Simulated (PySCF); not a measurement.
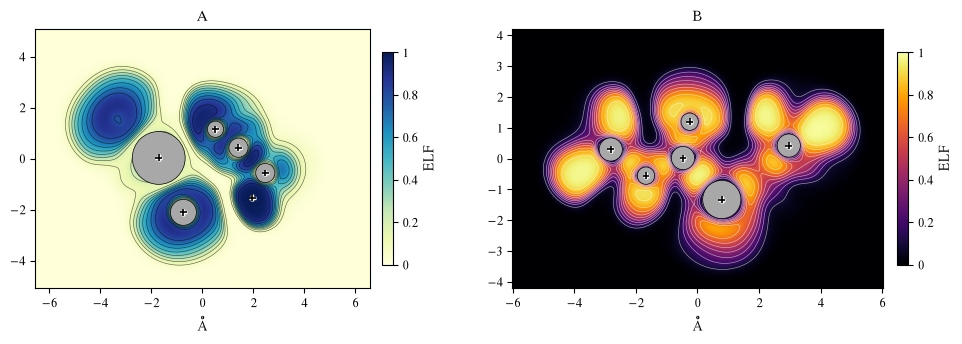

The ELF of 2 systems, each on a plane through atoms (crosses mark nuclei in the plane; grey discs cover the cores).

Level of theory: PySCF, B3LYP/def2-SVPD, SCF density, gas phase.

System 1: C$_{4}$H$_{9}$O$_{2}$P (SMILES CCPC(=O)OC), the plane of atoms O5, C4 and O6. Geometry: GFN2-xTB.

```yaml
atoms:
  - { symbol: C, position_ang: [-2.6203, 0.4797, 0.2207] }
  - { symbol: C, position_ang: [-1.8000, -0.7984, 0.0956] }
  - { symbol: P, position_ang: [-0.3584, -0.5469, -1.0571] }
  - { symbol: C, position_ang: [0.8284, 0.1902, 0.1484] }
  - { symbol: O, position_ang: [0.5511, 0.8842, 1.0888] }
  - { symbol: O, position_ang: [2.0580, -0.1206, -0.2539] }
  - { symbol: C, position_ang: [3.1563, 0.4197, 0.4753] }
  - { symbol: H, position_ang: [-2.0169, 1.2678, 0.6654] }
  - { symbol: H, position_ang: [-2.9587, 0.8131, -0.7588] }
  - { symbol: H, position_ang: [-3.4913, 0.3123, 0.8513] }
  - { symbol: H, position_ang: [-2.4082, -1.6015, -0.3289] }
  - { symbol: H, position_ang: [-1.4343, -1.1140, 1.0758] }
  - { symbol: H, position_ang: [0.1901, -1.8238, -0.9175] }
  - { symbol: H, position_ang: [3.4313, -0.2620, 1.2824] }
  - { symbol: H, position_ang: [2.8853, 1.3890, 0.8966] }
  - { symbol: H, position_ang: [3.9799, 0.5201, -0.2281] }
```

System 2: C$_{4}$H$_{6}$CdCl$_{2}$N$_{2}$ (CdCl2(NCMe)2), the plane of atoms Cd1, N10 and C11. Geometry: PBE0-D3(BJ)/def2-SVP; core potentials replace the inner electrons of Cd.

```xyz
15

Cd    1.0536    0.0429    0.9540
Cl    0.3995    1.6361    2.5534
Cl    2.6603   -1.4626    0.1274
N     0.1278    1.4118   -0.8915
C    -0.2712    2.4645   -0.6230
C    -0.7278    3.7620   -0.1804
H    -0.5332    3.8036    0.9040
H    -1.8044    3.8785   -0.3657
H    -0.1750    4.5626   -0.6915
N    -0.7950   -1.6029    0.6551
C    -0.4781   -2.5949    0.1493
C     0.0209   -3.7793   -0.5117
H     1.0780   -3.5754   -0.7504
H    -0.5424   -3.9699   -1.4357
H    -0.0457   -4.6531    0.1506
```

Which map belongs to which system?

Panel A is system 2, C$_{4}$H$_{6}$CdCl$_{2}$N$_{2}$: the plane holds Cd, Cl, N, C and H. C–N (1.16 Å): the ELF peaks at about 0.85 between the atoms (a multiple bond). Panel B is system 1, C$_{4}$H$_{9}$O$_{2}$P: the plane holds C, P and O. C–O (1.20 Å): the ELF peaks at about 0.85 between the atoms (a short, multiple covalent bond).

Of two timed runs behind this (TDDFT B3LYP/def2-SVPD; inputs of 15 to 16 atoms), the shorter needed 44 s of wall time and the longer 6.5 min, on one thread of Arm Neoverse V1 or Arm Neoverse V2. The hosts were shared, so the times are rough.
